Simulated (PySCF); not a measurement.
## Run report: TaF₅, single-point calculation

The run: single-point calculation of TaF₅. Method and program: PBE/def2-SVP, RKS, core potentials def2-svp (PySCF 2.14.0).

A bond length was changed on purpose from its optimised value.

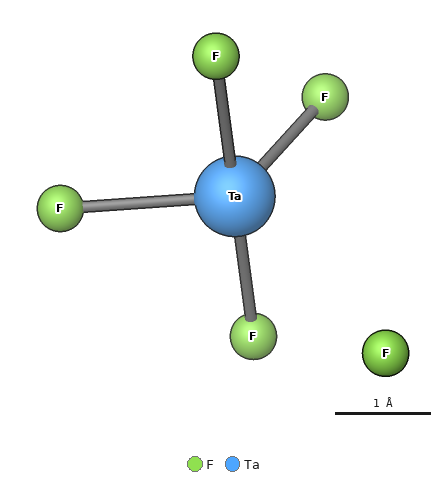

*The input geometry (ball-and-stick view, seen at a tilt). Sticks mark near contacts.*

**Input (job.py)**
```python
from pyscf import gto, dft

mol = gto.M(
    atom='mol.xyz',
    verbose=3,
    max_memory=1860,
    charge=0,
    ecp={'Ta': 'def2-svp'},
    basis='def2-svp',
)

myscf = dft.RKS(mol, xc='pbe')
myscf.grids.level = 5
myscf.conv_tol = 1e-10
myscf.kernel()
if not myscf.converged:
    myscf = myscf.newton().run(myscf.mo_coeff, myscf.mo_occ)

etot = myscf.e_tot
print('Final energy', etot)
```

**File mol.xyz**
```
6

F     -0.385167    -0.923377     2.167551
Ta     0.645083     0.366403     1.276971
F      2.187233    -0.495307     1.812701
F     -0.806180    -0.458120    -1.596180
F      1.675093     1.656473     0.386531
F     -0.091027     1.686193     2.337201
```

Run as:
```bash
OMP_NUM_THREADS=1 python job.py
```

**Output**
```
SCF not converged.
SCF energy = -555.57331324377
converged SCF energy = -555.573313246296
Final energy -555.5733132462958
```

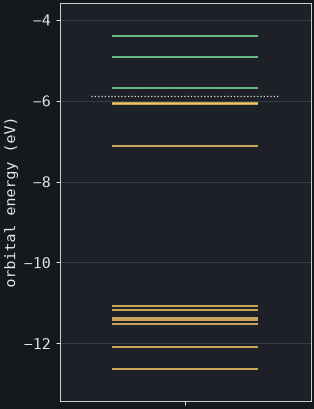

*Orbital energies near the frontier; the dotted line parts filled from empty levels, and levels within 0.02 eV of each other stand side by side.*

Highest filled −6.06 eV, lowest empty −5.70 eV, 0.36 eV apart.

**Summary**

- outcome: converged
- total energy: −555.573313 hartree
- basis functions: 102
- HOMO: −6.06 eV
- LUMO: −5.70 eV
- dipole moment: 4.37 D
- hardware: 1 thread of Intel Xeon @ 2.50GHz (Skylake/Cascade Lake), 189 GiB of memory available, shared host
- wall time: 92 s
- peak memory: 0.62 GiB
